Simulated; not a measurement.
**O: single-point calculation**

- system: O (Pm-3m, 1 atom in the cell)
- method: DFT, PBEsol, all-electron PAW with datasets made for the crystal, scalar-relativistic, no spin polarisation

It belongs to a series of runs on one base structure; here: volume scaled by 1, crystal datasets. Figures and captions count atoms from 1; the log counts them from 0 in places.

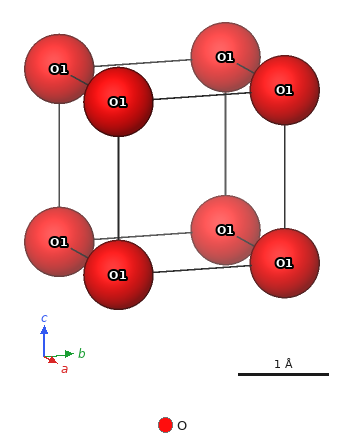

Figure 1. The structure (ball-and-stick view of the cell of the calculation, seen slightly off an axis; atoms are numbered from 1 in the order of the input). An atom can appear more than once, as a periodic image.

The input:
```yaml
crystal:
  lattice:
    - [1.9618614663, 0.0, 0.0]
    - [0.0, 1.9618614663, 0.0]
    - [0.0, 0.0, 1.9618614663]
  atoms:
    - { symbol: O, position: [0.0, 0.0, 0.0] }
kpoints:
  mp_grid: { grid: [16, 16, 16] }
scf:
  occupations: { method: fermi_dirac, width: 0.05 }
hamiltonian:
  xc: pbesol
  pseudopotentials: { kind: all_electron, datasets: crystal }
output:
  forces: true
  stress: true
  eigenvalues: true
```

Launch command:
```bash
dft run input.yaml --threads 1 --pin off --max-ram 2048MiB --backend cpu --events-out ev --progress --plain --runs-dir out
```

Log:
```
hamiltonian.pseudopotentials.datasets: crystal makes datasets for this crystal and solves the spheres of its atoms anew in each pass: cutoff 500.0 eV, the density's 2000.0 eV; recipe f978d55543bf.33, for an error of 0.50 meV an atom under PBE, 0.5 meV for the cell; an energy difference from a run of another recipe may be off by several times the error for the cell, under r2SCAN by more, where some 0.1 meV an atom stays at smaller errors; O in spheres of 0.979 Å, 6 of its electrons in bands
Engine: dft, x86_64-unknown-linux-gnu
Pseudopotentials: kind: all_electron
Pseudopotential: O, paw, valence charge 6, recommended cutoff 500 eV (normal), crystal/all_electron/pbesol/scalar/gaussian/O, Koelling and Harmon's equation, gaussian nucleus
Functional definition: PBEsol
  exchange = pbesol_x
  correlation = pbesol_c
Crystal: 1 atoms, lattice volume = 7.551 Å³
Basis set: ecut = 500 eV, 179 PW (Γ), exchange–correlation on 30×30×30 points (8 copies of the dense FFT grid, shifted against one another)
Bands: 7, of which v1, the nominal top of the filled ones, is band 3 counted from 1 (2 counted from 0)
Symmetry: 48 space group operations
Space group: Pm-3m (ITA 221), of the structure as read, at distance tolerance 2.0e-5 Å
k-points: 165 of 4096
Non-local potential: O, projectors of the file, l = 0: 1, l = 1: 2
PAW form: soft (Blöchl's): semilocal exchange-correlation on the pseudo side does not see the compensation charge
PAW one-centre angular grid: O, 110 points (default); XC on its mesh's 1937 points in the sphere
Initial density: superposition of atomic densities (neutral atoms: chi_scale 0, normalization atom)
Initial wavefunctions: pseudopotential atomic-orbital guess
Functional: x = pbesol(κ = 0.804, μ = 0.12345679012345678), c = pbesol(β = 0.046)
iter 1 solved again at ethr=8.39e-5 eV; its pass at ethr=1.00e-1 eV (dr2=5.03e-3 eV) is discarded
SCF iter   1: F=—  HF=-2037.501656 eV  |F-HF|=—  |Δ(HF+E_count)|=         —  Δρ=1.57e-2  dr2=6.70e-3  ethr=8.39e-5  ⟨swp⟩=3.2  Hψ=7535  notcnv=0
preconditioner: auto → none  [metal: Δε(μ)=0.047 eV  Ē_g=27.666 eV  σ=0.050 eV  W_gap=0.23  n_scr=0 (ndim 8)  ℏωp=33.1 eV  f_vac=0.000  D(μ)=0.53/eV (n_scr^D=6)]
SCF iter   2: F=—  HF=-2037.502673 eV  |F-HF|=—  |Δ(HF+E_count)|=   1.02e-3  Δρ=6.66e-3  dr2=1.41e-3  ethr=8.39e-5  ⟨swp⟩=2.0  Hψ=2312  notcnv=0
iter 3 solved again at ethr=1.35e-6 eV; its pass at ethr=2.35e-5 eV (dr2=8.10e-5 eV) is discarded
SCF iter   3: F=—  HF=-2037.504224 eV  |F-HF|=—  |Δ(HF+E_count)|=   1.55e-3  Δρ=1.51e-3  dr2=7.81e-5  ethr=1.35e-6  ⟨swp⟩=2.0  Hψ=4681  notcnv=0
SCF iter   4: F=—  HF=-2037.504245 eV  |F-HF|=—  |Δ(HF+E_count)|=   2.12e-5  Δρ=3.32e-4  dr2=4.56e-6  ethr=1.30e-6  ⟨swp⟩=2.8  Hψ=2024  notcnv=0
SCF iter   5: F=—  HF=-2037.504244 eV  |F-HF|=—  |Δ(HF+E_count)|=   1.55e-6  Δρ=5.72e-5  dr2=1.47e-7  ethr=7.60e-8  ⟨swp⟩=2.1  Hψ=1709  notcnv=0
SCF iter   6: F=-2037.504244 eV  HF=-2037.504244 eV  |F-HF|=2.86e-10  |Δ(HF+E_count)|=   3.22e-8  Δρ=2.21e-6  dr2=2.41e-10  ethr=2.45e-9  ⟨swp⟩=2.2  Hψ=1714  notcnv=0
SCF 1 converged in 6 iterations: F = -2037.504244 eV  dr2 = 2.41e-10
  Residual-converged pass: ⟨swp⟩=2.9  Hψ=1913  notcnv=0  max |occ|·‖R‖ = 3.7e-6 eV (tolerance 3.7e-6 eV)  dr2=2.38e-10  dr2_onsite=4.04e-10  max |Δocc| = 8.3e-10
  greatest PAW one-centre occupation: 0.929 electrons in one spin orbital (limit 2), on the O atom at site 0 (counted from 0), in its partial waves of l = 0
```

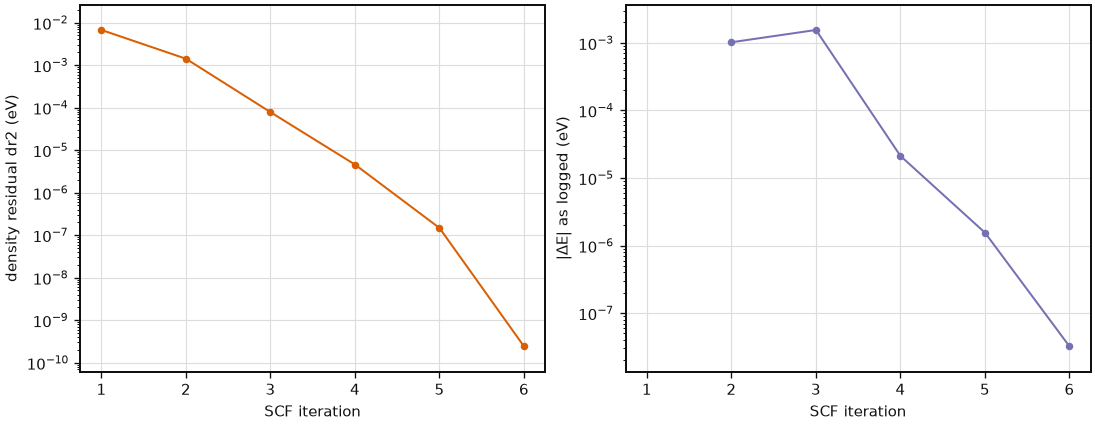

Figure 2. Convergence of the self-consistent field: density residual dr2 and size of the energy change against the SCF iteration. The residual falls at every step.

```
SCF converged after 6 iterations
Free energy (F): -2037.504244 eV
Harris-Foulkes:  -2037.504244 eV  (|F-HF|=2.86e-10)
Internal energy: -2037.499924 eV  (E = F + TS)
E sigma→0 (E₀):  -2037.502084 eV
Entropy (-TS):   -0.004320 eV (-4.320 meV/atom)
Past the cutoff: the bands carry plane waves up to 1.75 times it, of which those up to 1.5 times it add -0.000044 eV an atom, each by itself; the spheres take 0.000022 eV an atom off the energy for waves past 1.75 times it
By the cutoff:   a pressure is off by up to 0.005 GPa (1.2 times the spheres' own share and the shells' term, over an atom's volume, and 0.004 GPa: a bound that held against runs at twice the plane waves)
Past the cutoffs: a stress includes 0.0007 GPa for waves and charges beyond them, in addition to the slope of what the spheres take
In the spheres:  the bands' charges fall short by 4.2e-8 e at most (sound up to 1e-3)
Fermi energy:    6.396825 eV
--- Per-component energies (eV) ---
  E_band       = -12.691164
  E_kinetic    = 131.671080
  E_local      = -133.689152  (includes V_loc(G=0)·N_el)
  E_nonlocal   = -29.889530
  E_hartree    = 72.718955
  E_xc         = -55.418310
  E_vxc        = -72.406604  (∫ρ·V_xc dr)
  E_paw        = -1999.970454  (= ΣΔE_a)
  E_vpaw       = -405.745080  (= ΣTr[D̂ρ^β])
  E_ewald      = -374.852870
  E_smearing   = -0.004320  (= −TS)
  E_closure    = 351.930357  (closes the sum)
  Σ components = -2037.504244   (vs F -2037.504244, Δ=0.00e0)
  The terms above E_closure are by the made datasets' own strengths, without shells solved beside the bands.
--- Forces (eV/Å), atoms counted from 1 ---
  atom   1  O      0.00000000     0.00000000     0.00000000
  max |Σ_I F_I| component: 2.05e-33 eV/Å
--- Stress (GPa, compression-positive) ---
       -0.090953      -0.000000       0.000000
        0.000000      -0.090953       0.000000
        0.000000       0.000000      -0.090953
  P = ⅓ Tr σ = -0.0910 GPa (-0.910 kbar)
--- Band table (eV; the first three rows and the last of 165) ---
  k-point 0: bands = ["-16.3678", "7.5652", "7.5652", "7.5652", "22.6920"]
  k-point 1: bands = ["-16.2687", "7.1274", "7.6032", "7.6032", "22.8719"]
  k-point 2: bands = ["-15.9754", "5.9446", "7.7125", "7.7125", "23.3513"]
  k-point 164: bands = ["-6.3699", "2.6117", "2.6117", "2.6117", "27.0664"]
```

Summary:

| quantity | value |
| --- | --- |
| outcome | converged |
| space group (tolerance 0.01 Å) | Pm-3m (221) |
| electrons in bands (core shells apart) | 6 |
| free energy | −2037.5042 eV |
| Fermi energy | 6.397 eV |
| pressure | −0.09 GPa |
| largest force (length of the vector) | under 0.001 eV/Å |
| hardware | 1 thread of Intel Xeon (Granite Rapids), 32 GiB of memory available, shared host |
| wall time | 1.9 s |
| peak memory | 0.34 GiB |
